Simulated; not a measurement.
C$_{2}$H$_{7}$ClGa: molecular dynamics (part 1 of 3)

C$_{2}$H$_{7}$ClGa, multiplicity 2, computed with UKS PBE/def2-SVP.

It belongs to a series of runs on one base structure; here: dynamics from the highest image of the converged band. Figures and captions count atoms from 1; the log counts them from 0 in places.

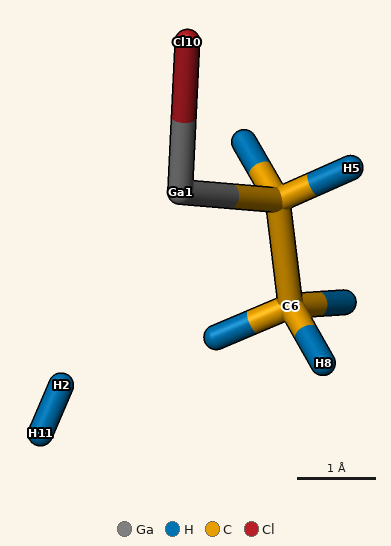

**Figure 1.** The structure as given in the input (stick view, seen at a tilt; atoms are numbered from 1 in the order of the input). Sticks mark near contacts. Bond lengths as drawn: Cl–Ga 2.22 Å, C–C 1.52 Å, C–Ga 2.06 Å, C–H 1.11 Å and H–H 0.77 Å.

The input:
```yaml
crystal:
  periodic: [false, false, false]
  atoms:
    - { symbol: Ga, position_ang: [0.056168, -0.237874, -0.223818] }
    - { symbol: H, position_ang: [-0.711842, 0.43411, 2.968851] }
    - { symbol: C, position_ang: [1.840129, 0.086371, -1.20109] }
    - { symbol: H, position_ang: [2.033658, -0.901167, -1.674327] }
    - { symbol: H, position_ang: [1.549964, 0.795019, -2.006216] }
    - { symbol: C, position_ang: [2.999542, 0.579402, -0.346237] }
    - { symbol: H, position_ang: [3.918163, 0.714124, -0.958426] }
    - { symbol: H, position_ang: [2.782609, 1.557308, 0.13018] }
    - { symbol: H, position_ang: [3.252437, -0.133328, 0.465308] }
    - { symbol: Cl, position_ang: [-1.634415, -0.62106, -1.605533] }
    - { symbol: H, position_ang: [-0.844412, 0.675495, 3.688209] }
magnetization:
  spin_polarized: true
  initial_magnetization: 1
basis:
  gaussian: { orbitals: def2-SVP }
hamiltonian:
  xc: pbe
md:
  timestep: 0.5
  n_steps: 200
  ensemble: nve
  temperature: 100.0
  initial_velocities: maxwell_boltzmann
  seed: 4908
```

Run as:
```bash
dft run input.yaml --threads 4 --pin off --max-ram 5120MiB --backend cpu --events-out ev --progress --plain --runs-dir out
```

What the program printed:
```
Engine: dft, aarch64-unknown-linux-gnu
Functional definition: PBE
  parameter kappa = 0.804
  parameter beta = 0.06672455060314922
  exchange = pbe_x(kappa = kappa, mu = beta*pi^2/3)
  correlation = pbe_c(beta = beta)
1272 factors; their error is unknown
mean field evaluation 1: about -67048.2921 eV, gradient 4.9e1 eV
mean field evaluation 2: about -66959.6691 eV, gradient 1.1e2 eV
mean field evaluation 4: about -67059.6148 eV, gradient 1.1e1 eV
mean field evaluation 8: about -67060.2959 eV, gradient 2.5e-1 eV
mean field evaluation 16: about -67060.2364 eV, gradient 1.8e-3 eV
mean field -67060.23636122 eV, -2464.4182312142 hartree, gradient 3.3e-5 eV, S^2 0.752645; 0 other end points of the search recorded, 0 dependent functions left out
the calculation of the forces begins
reference -67060.23640389 eV, -2464.4182327821 hartree; 34, 33 occupied and 79, 80 virtual orbitals, 1272 factors
md step     0: t =     0.00 fs  T =   100.0 K  F+E_penalty+E_count = -67060.23636122 eV  E_kin = 0.116334 eV  conserved = -67060.12002723 eV  (32 SCF iters)
these checks for a lower state are left out or cut short: starts, cluster_reference, orbital_swaps, neighbouring_geometries, increment
1272 factors; their error is unknown
mean field -67060.23122440 eV, -2464.4180424394 hartree, gradient 1.4e-5 eV, S^2 0.752635; 0 other end points of the search recorded, 0 dependent functions left out
the calculation of the forces begins
reference -67060.23126704 eV, -2464.4180440065 hartree; 34, 33 occupied and 79, 80 virtual orbitals, 1272 factors
md step     1: t =     0.50 fs  T =    95.7 K  F+E_penalty+E_count = -67060.23122440 eV  E_kin = 0.111379 eV  conserved = -67060.11984542 eV  (37 SCF iters)
[... from here on the SCF iterations and repeated set-up lines of each step are left out, up to the last step ...]
md step     2: t =     1.00 fs  T =    85.2 K  F+E_penalty+E_count = -67060.21857847 eV  E_kin = 0.099085 eV  conserved = -67060.11949315 eV  (36 SCF iters)
md step     3: t =     1.50 fs  T =    72.8 K  F+E_penalty+E_count = -67060.20379919 eV  E_kin = 0.084663 eV  conserved = -67060.11913665 eV  (36 SCF iters)
md step     4: t =     2.00 fs  T =    63.2 K  F+E_penalty+E_count = -67060.19242993 eV  E_kin = 0.073521 eV  conserved = -67060.11890880 eV  (29 SCF iters)
md step     5: t =     2.50 fs  T =    59.5 K  F+E_penalty+E_count = -67060.18804688 eV  E_kin = 0.069167 eV  conserved = -67060.11887957 eV  (28 SCF iters)
md step     6: t =     3.00 fs  T =    61.9 K  F+E_penalty+E_count = -67060.19111576 eV  E_kin = 0.072068 eV  conserved = -67060.11904802 eV  (28 SCF iters)
md step     7: t =     3.50 fs  T =    68.5 K  F+E_penalty+E_count = -67060.19902240 eV  E_kin = 0.079684 eV  conserved = -67060.11933817 eV  (28 SCF iters)
md step     8: t =     4.00 fs  T =    75.4 K  F+E_penalty+E_count = -67060.20730936 eV  E_kin = 0.087697 eV  conserved = -67060.11961223 eV  (34 SCF iters)
md step     9: t =     4.50 fs  T =    79.2 K  F+E_penalty+E_count = -67060.21184688 eV  E_kin = 0.092123 eV  conserved = -67060.11972384 eV  (35 SCF iters)
md step    10: t =     5.00 fs  T =    78.6 K  F+E_penalty+E_count = -67060.21104385 eV  E_kin = 0.091428 eV  conserved = -67060.11961569 eV  (34 SCF iters)
md step    11: t =     5.50 fs  T =    75.0 K  F+E_penalty+E_count = -67060.20661858 eV  E_kin = 0.087223 eV  conserved = -67060.11939524 eV  (34 SCF iters)
md step    12: t =     6.00 fs  T =    71.1 K  F+E_penalty+E_count = -67060.20193705 eV  E_kin = 0.082673 eV  conserved = -67060.11926431 eV  (36 SCF iters)
md step    13: t =     6.50 fs  T =    68.5 K  F+E_penalty+E_count = -67060.19903636 eV  E_kin = 0.079714 eV  conserved = -67060.11932229 eV  (35 SCF iters)
md step    14: t =     7.00 fs  T =    66.8 K  F+E_penalty+E_count = -67060.19716771 eV  E_kin = 0.077704 eV  conserved = -67060.11946364 eV  (35 SCF iters)
md step    15: t =     7.50 fs  T =    64.3 K  F+E_penalty+E_count = -67060.19428727 eV  E_kin = 0.074778 eV  conserved = -67060.11950942 eV  (35 SCF iters)
md step    16: t =     8.00 fs  T =    60.4 K  F+E_penalty+E_count = -67060.18966662 eV  E_kin = 0.070271 eV  conserved = -67060.11939529 eV  (29 SCF iters)
md step    17: t =     8.50 fs  T =    56.5 K  F+E_penalty+E_count = -67060.18492181 eV  E_kin = 0.065717 eV  conserved = -67060.11920493 eV  (27 SCF iters)
md step    18: t =     9.00 fs  T =    54.8 K  F+E_penalty+E_count = -67060.18286562 eV  E_kin = 0.063797 eV  conserved = -67060.11906813 eV  (28 SCF iters)
md step    19: t =     9.50 fs  T =    57.2 K  F+E_penalty+E_count = -67060.18556336 eV  E_kin = 0.066497 eV  conserved = -67060.11906605 eV  (34 SCF iters)
md step    20: t =    10.00 fs  T =    63.5 K  F+E_penalty+E_count = -67060.19303536 eV  E_kin = 0.073831 eV  conserved = -67060.11920436 eV  (27 SCF iters)
md step    21: t =    10.50 fs  T =    71.9 K  F+E_penalty+E_count = -67060.20309589 eV  E_kin = 0.083661 eV  conserved = -67060.11943467 eV  (36 SCF iters)
md step    22: t =    11.00 fs  T =    79.4 K  F+E_penalty+E_count = -67060.21208505 eV  E_kin = 0.092405 eV  conserved = -67060.11967961 eV  (35 SCF iters)
md step    23: t =    11.50 fs  T =    82.8 K  F+E_penalty+E_count = -67060.21613174 eV  E_kin = 0.096289 eV  conserved = -67060.11984278 eV  (34 SCF iters)
md step    24: t =    12.00 fs  T =    79.9 K  F+E_penalty+E_count = -67060.21273319 eV  E_kin = 0.092909 eV  conserved = -67060.11982394 eV  (35 SCF iters)
md step    25: t =    12.50 fs  T =    71.1 K  F+E_penalty+E_count = -67060.20232206 eV  E_kin = 0.082752 eV  conserved = -67060.11957030 eV  (34 SCF iters)
md step    26: t =    13.00 fs  T =    60.0 K  F+E_penalty+E_count = -67060.18896930 eV  E_kin = 0.069810 eV  conserved = -67060.11915936 eV  (27 SCF iters)
md step    27: t =    13.50 fs  T =    51.8 K  F+E_penalty+E_count = -67060.17905083 eV  E_kin = 0.060232 eV  conserved = -67060.11881898 eV  (27 SCF iters)
md step    28: t =    14.00 fs  T =    50.7 K  F+E_penalty+E_count = -67060.17775957 eV  E_kin = 0.058978 eV  conserved = -67060.11878182 eV  (25 SCF iters)
md step    29: t =    14.50 fs  T =    57.2 K  F+E_penalty+E_count = -67060.18565857 eV  E_kin = 0.066583 eV  conserved = -67060.11907583 eV  (26 SCF iters)
md step    30: t =    15.00 fs  T =    67.7 K  F+E_penalty+E_count = -67060.19827327 eV  E_kin = 0.078779 eV  conserved = -67060.11949461 eV  (27 SCF iters)
md step    31: t =    15.50 fs  T =    76.8 K  F+E_penalty+E_count = -67060.20913226 eV  E_kin = 0.089342 eV  conserved = -67060.11979025 eV  (34 SCF iters)
md step    32: t =    16.00 fs  T =    80.5 K  F+E_penalty+E_count = -67060.21353283 eV  E_kin = 0.093683 eV  conserved = -67060.11984989 eV  (34 SCF iters)
md step    33: t =    16.50 fs  T =    77.9 K  F+E_penalty+E_count = -67060.21038548 eV  E_kin = 0.090674 eV  conserved = -67060.11971103 eV  (35 SCF iters)
md step    34: t =    17.00 fs  T =    70.7 K  F+E_penalty+E_count = -67060.20177887 eV  E_kin = 0.082303 eV  conserved = -67060.11947538 eV  (34 SCF iters)
md step    35: t =    17.50 fs  T =    62.0 K  F+E_penalty+E_count = -67060.19142148 eV  E_kin = 0.072177 eV  conserved = -67060.11924413 eV  (35 SCF iters)
md step    36: t =    18.00 fs  T =    54.9 K  F+E_penalty+E_count = -67060.18300060 eV  E_kin = 0.063906 eV  conserved = -67060.11909427 eV  (27 SCF iters)
md step    37: t =    18.50 fs  T =    51.4 K  F+E_penalty+E_count = -67060.17890518 eV  E_kin = 0.059831 eV  conserved = -67060.11907444 eV  (27 SCF iters)
md step    38: t =    19.00 fs  T =    51.8 K  F+E_penalty+E_count = -67060.17946594 eV  E_kin = 0.060278 eV  conserved = -67060.11918805 eV  (27 SCF iters)
md step    39: t =    19.50 fs  T =    54.7 K  F+E_penalty+E_count = -67060.18296365 eV  E_kin = 0.063591 eV  conserved = -67060.11937242 eV  (26 SCF iters)
md step    40: t =    20.00 fs  T =    57.7 K  F+E_penalty+E_count = -67060.18666452 eV  E_kin = 0.067156 eV  conserved = -67060.11950818 eV  (26 SCF iters)
md step    41: t =    20.50 fs  T =    59.4 K  F+E_penalty+E_count = -67060.18863511 eV  E_kin = 0.069139 eV  conserved = -67060.11949581 eV  (33 SCF iters)
md step    42: t =    21.00 fs  T =    60.0 K  F+E_penalty+E_count = -67060.18914306 eV  E_kin = 0.069779 eV  conserved = -67060.11936406 eV  (33 SCF iters)
md step    43: t =    21.50 fs  T =    60.9 K  F+E_penalty+E_count = -67060.19013444 eV  E_kin = 0.070858 eV  conserved = -67060.11927623 eV  (34 SCF iters)
md step    44: t =    22.00 fs  T =    63.1 K  F+E_penalty+E_count = -67060.19281830 eV  E_kin = 0.073450 eV  conserved = -67060.11936871 eV  (34 SCF iters)
md step    45: t =    22.50 fs  T =    65.5 K  F+E_penalty+E_count = -67060.19572862 eV  E_kin = 0.076145 eV  conserved = -67060.11958369 eV  (34 SCF iters)
md step    46: t =    23.00 fs  T =    65.2 K  F+E_penalty+E_count = -67060.19557854 eV  E_kin = 0.075854 eV  conserved = -67060.11972481 eV  (34 SCF iters)
md step    47: t =    23.50 fs  T =    60.6 K  F+E_penalty+E_count = -67060.19014835 eV  E_kin = 0.070493 eV  conserved = -67060.11965522 eV  (33 SCF iters)
md step    48: t =    24.00 fs  T =    52.4 K  F+E_penalty+E_count = -67060.18037020 eV  E_kin = 0.060967 eV  conserved = -67060.11940361 eV  (27 SCF iters)
md step    49: t =    24.50 fs  T =    43.7 K  F+E_penalty+E_count = -67060.17000002 eV  E_kin = 0.050893 eV  conserved = -67060.11910691 eV  (27 SCF iters)
md step    50: t =    25.00 fs  T =    38.4 K  F+E_penalty+E_count = -67060.16357367 eV  E_kin = 0.044665 eV  conserved = -67060.11890831 eV  (26 SCF iters)
md step    51: t =    25.50 fs  T =    38.9 K  F+E_penalty+E_count = -67060.16416632 eV  E_kin = 0.045272 eV  conserved = -67060.11889474 eV  (26 SCF iters)
md step    52: t =    26.00 fs  T =    45.5 K  F+E_penalty+E_count = -67060.17198332 eV  E_kin = 0.052904 eV  conserved = -67060.11907960 eV  (26 SCF iters)
md step    53: t =    26.50 fs  T =    55.6 K  F+E_penalty+E_count = -67060.18412359 eV  E_kin = 0.064717 eV  conserved = -67060.11940640 eV  (26 SCF iters)
md step    54: t =    27.00 fs  T =    65.1 K  F+E_penalty+E_count = -67060.19549969 eV  E_kin = 0.075744 eV  conserved = -67060.11975600 eV  (34 SCF iters)
md step    55: t =    27.50 fs  T =    69.5 K  F+E_penalty+E_count = -67060.20076551 eV  E_kin = 0.080797 eV  conserved = -67060.11996869 eV  (35 SCF iters)
md step    56: t =    28.00 fs  T =    66.1 K  F+E_penalty+E_count = -67060.19682533 eV  E_kin = 0.076919 eV  conserved = -67060.11990598 eV  (35 SCF iters)
md step    57: t =    28.50 fs  T =    56.2 K  F+E_penalty+E_count = -67060.18489134 eV  E_kin = 0.065336 eV  conserved = -67060.11955503 eV  (35 SCF iters)
md step    58: t =    29.00 fs  T =    44.2 K  F+E_penalty+E_count = -67060.17052404 eV  E_kin = 0.051425 eV  conserved = -67060.11909953 eV  (35 SCF iters)
md step    59: t =    29.50 fs  T =    36.0 K  F+E_penalty+E_count = -67060.16076016 eV  E_kin = 0.041934 eV  conserved = -67060.11882599 eV  (27 SCF iters)
md step    60: t =    30.00 fs  T =    35.2 K  F+E_penalty+E_count = -67060.15981864 eV  E_kin = 0.040926 eV  conserved = -67060.11889287 eV  (28 SCF iters)
md step    61: t =    30.50 fs  T =    40.9 K  F+E_penalty+E_count = -67060.16674324 eV  E_kin = 0.047542 eV  conserved = -67060.11920130 eV  (29 SCF iters)
md step    62: t =    31.00 fs  T =    49.2 K  F+E_penalty+E_count = -67060.17681349 eV  E_kin = 0.057294 eV  conserved = -67060.11951933 eV  (28 SCF iters)
md step    63: t =    31.50 fs  T =    56.2 K  F+E_penalty+E_count = -67060.18501084 eV  E_kin = 0.065329 eV  conserved = -67060.11968168 eV  (36 SCF iters)
md step    64: t =    32.00 fs  T =    59.3 K  F+E_penalty+E_count = -67060.18861223 eV  E_kin = 0.068948 eV  conserved = -67060.11966407 eV  (35 SCF iters)
md step    65: t =    32.50 fs  T =    58.6 K  F+E_penalty+E_count = -67060.18769770 eV  E_kin = 0.068165 eV  conserved = -67060.11953238 eV  (34 SCF iters)
md step    66: t =    33.00 fs  T =    55.7 K  F+E_penalty+E_count = -67060.18419256 eV  E_kin = 0.064816 eV  conserved = -67060.11937624 eV  (35 SCF iters)
md step    67: t =    33.50 fs  T =    52.6 K  F+E_penalty+E_count = -67060.18045689 eV  E_kin = 0.061185 eV  conserved = -67060.11927143 eV  (34 SCF iters)
md step    68: t =    34.00 fs  T =    50.6 K  F+E_penalty+E_count = -67060.17807083 eV  E_kin = 0.058809 eV  conserved = -67060.11926156 eV  (27 SCF iters)
md step    69: t =    34.50 fs  T =    49.7 K  F+E_penalty+E_count = -67060.17715596 eV  E_kin = 0.057813 eV  conserved = -67060.11934288 eV  (27 SCF iters)
md step    70: t =    35.00 fs  T =    49.0 K  F+E_penalty+E_count = -67060.17647747 eV  E_kin = 0.057024 eV  conserved = -67060.11945392 eV  (28 SCF iters)
md step    71: t =    35.50 fs  T =    47.2 K  F+E_penalty+E_count = -67060.17444271 eV  E_kin = 0.054951 eV  conserved = -67060.11949168 eV  (28 SCF iters)
md step    72: t =    36.00 fs  T =    44.1 K  F+E_penalty+E_count = -67060.17066783 eV  E_kin = 0.051289 eV  conserved = -67060.11937864 eV  (28 SCF iters)
md step    73: t =    36.50 fs  T =    41.2 K  F+E_penalty+E_count = -67060.16704551 eV  E_kin = 0.047885 eV  conserved = -67060.11916057 eV  (28 SCF iters)
md step    74: t =    37.00 fs  T =    41.2 K  F+E_penalty+E_count = -67060.16693157 eV  E_kin = 0.047908 eV  conserved = -67060.11902362 eV  (29 SCF iters)
md step    75: t =    37.50 fs  T =    45.7 K  F+E_penalty+E_count = -67060.17233298 eV  E_kin = 0.053188 eV  conserved = -67060.11914475 eV  (28 SCF iters)
md step    76: t =    38.00 fs  T =    53.2 K  F+E_penalty+E_count = -67060.18135519 eV  E_kin = 0.061863 eV  conserved = -67060.11949228 eV  (30 SCF iters)
md step    77: t =    38.50 fs  T =    59.2 K  F+E_penalty+E_count = -67060.18871081 eV  E_kin = 0.068880 eV  conserved = -67060.11983057 eV  (36 SCF iters)
md step    78: t =    39.00 fs  T =    59.5 K  F+E_penalty+E_count = -67060.18920564 eV  E_kin = 0.069274 eV  conserved = -67060.11993199 eV  (36 SCF iters)
md step    79: t =    39.50 fs  T =    52.8 K  F+E_penalty+E_count = -67060.18119144 eV  E_kin = 0.061448 eV  conserved = -67060.11974298 eV  (36 SCF iters)
md step    80: t =    40.00 fs  T =    41.3 K  F+E_penalty+E_count = -67060.16748076 eV  E_kin = 0.048104 eV  conserved = -67060.11937689 eV  (35 SCF iters)
md step    81: t =    40.50 fs  T =    29.8 K  F+E_penalty+E_count = -67060.15369196 eV  E_kin = 0.034679 eV  conserved = -67060.11901284 eV  (29 SCF iters)
md step    82: t =    41.00 fs  T =    22.9 K  F+E_penalty+E_count = -67060.14547693 eV  E_kin = 0.026669 eV  conserved = -67060.11880744 eV  (29 SCF iters)
md step    83: t =    41.50 fs  T =    23.4 K  F+E_penalty+E_count = -67060.14603907 eV  E_kin = 0.027195 eV  conserved = -67060.11884439 eV  (27 SCF iters)
md step    84: t =    42.00 fs  T =    30.7 K  F+E_penalty+E_count = -67060.15479901 eV  E_kin = 0.035688 eV  conserved = -67060.11911138 eV  (28 SCF iters)
md step    85: t =    42.50 fs  T =    41.4 K  F+E_penalty+E_count = -67060.16760304 eV  E_kin = 0.048104 eV  conserved = -67060.11949882 eV  (28 SCF iters)
md step    86: t =    43.00 fs  T =    50.4 K  F+E_penalty+E_count = -67060.17847667 eV  E_kin = 0.058649 eV  conserved = -67060.11982795 eV  (35 SCF iters)
md step    87: t =    43.50 fs  T =    53.7 K  F+E_penalty+E_count = -67060.18242822 eV  E_kin = 0.062507 eV  conserved = -67060.11992106 eV  (33 SCF iters)
md step    88: t =    44.00 fs  T =    50.2 K  F+E_penalty+E_count = -67060.17814760 eV  E_kin = 0.058437 eV  conserved = -67060.11971086 eV  (34 SCF iters)
md step    89: t =    44.50 fs  T =    42.6 K  F+E_penalty+E_count = -67060.16892236 eV  E_kin = 0.049595 eV  conserved = -67060.11932761 eV  (34 SCF iters)
md step    90: t =    45.00 fs  T =    35.7 K  F+E_penalty+E_count = -67060.16059193 eV  E_kin = 0.041554 eV  conserved = -67060.11903815 eV  (29 SCF iters)
md step    91: t =    45.50 fs  T =    33.1 K  F+E_penalty+E_count = -67060.15755582 eV  E_kin = 0.038529 eV  conserved = -67060.11902713 eV  (27 SCF iters)
md step    92: t =    46.00 fs  T =    35.1 K  F+E_penalty+E_count = -67060.16004211 eV  E_kin = 0.040808 eV  conserved = -67060.11923431 eV  (27 SCF iters)
md step    93: t =    46.50 fs  T =    39.1 K  F+E_penalty+E_count = -67060.16493581 eV  E_kin = 0.045488 eV  conserved = -67060.11944744 eV  (28 SCF iters)
md step    94: t =    47.00 fs  T =    42.4 K  F+E_penalty+E_count = -67060.16889429 eV  E_kin = 0.049379 eV  conserved = -67060.11951484 eV  (29 SCF iters)
md step    95: t =    47.50 fs  T =    44.1 K  F+E_penalty+E_count = -67060.17068831 eV  E_kin = 0.051249 eV  conserved = -67060.11943915 eV  (27 SCF iters)
md step    96: t =    48.00 fs  T =    44.7 K  F+E_penalty+E_count = -67060.17130296 eV  E_kin = 0.051987 eV  conserved = -67060.11931573 eV  (28 SCF iters)
md step    97: t =    48.50 fs  T =    45.8 K  F+E_penalty+E_count = -67060.17255564 eV  E_kin = 0.053314 eV  conserved = -67060.11924133 eV  (28 SCF iters)
md step    98: t =    49.00 fs  T =    48.4 K  F+E_penalty+E_count = -67060.17558567 eV  E_kin = 0.056319 eV  conserved = -67060.11926714 eV  (28 SCF iters)
md step    99: t =    49.50 fs  T =    52.1 K  F+E_penalty+E_count = -67060.18001111 eV  E_kin = 0.060620 eV  conserved = -67060.11939085 eV  (38 SCF iters)
md step   100: t =    50.00 fs  T =    55.3 K  F+E_penalty+E_count = -67060.18394207 eV  E_kin = 0.064379 eV  conserved = -67060.11956320 eV  (38 SCF iters)
md step   101: t =    50.50 fs  T =    55.9 K  F+E_penalty+E_count = -67060.18477554 eV  E_kin = 0.065079 eV  conserved = -67060.11969639 eV  (38 SCF iters)
md step   102: t =    51.00 fs  T =    52.4 K  F+E_penalty+E_count = -67060.18060175 eV  E_kin = 0.060915 eV  conserved = -67060.11968721 eV  (36 SCF iters)
md step   103: t =    51.50 fs  T =    45.0 K  F+E_penalty+E_count = -67060.17179184 eV  E_kin = 0.052316 eV  conserved = -67060.11947572 eV  (37 SCF iters)
md step   104: t =    52.00 fs  T =    36.7 K  F+E_penalty+E_count = -67060.16181489 eV  E_kin = 0.042686 eV  conserved = -67060.11912855 eV  (28 SCF iters)
md step   105: t =    52.50 fs  T =    32.0 K  F+E_penalty+E_count = -67060.15607567 eV  E_kin = 0.037213 eV  conserved = -67060.11886241 eV  (28 SCF iters)
md step   106: t =    53.00 fs  T =    34.1 K  F+E_penalty+E_count = -67060.15860694 eV  E_kin = 0.039707 eV  conserved = -67060.11890017 eV  (28 SCF iters)
```

The PBE/def2-SVP dynamics run behind this (11 atoms in its input) took 5.6 min on 4 threads of Arm Neoverse V2, with a peak memory of 0.19 GiB. The host was shared with other jobs. The program was a development build.
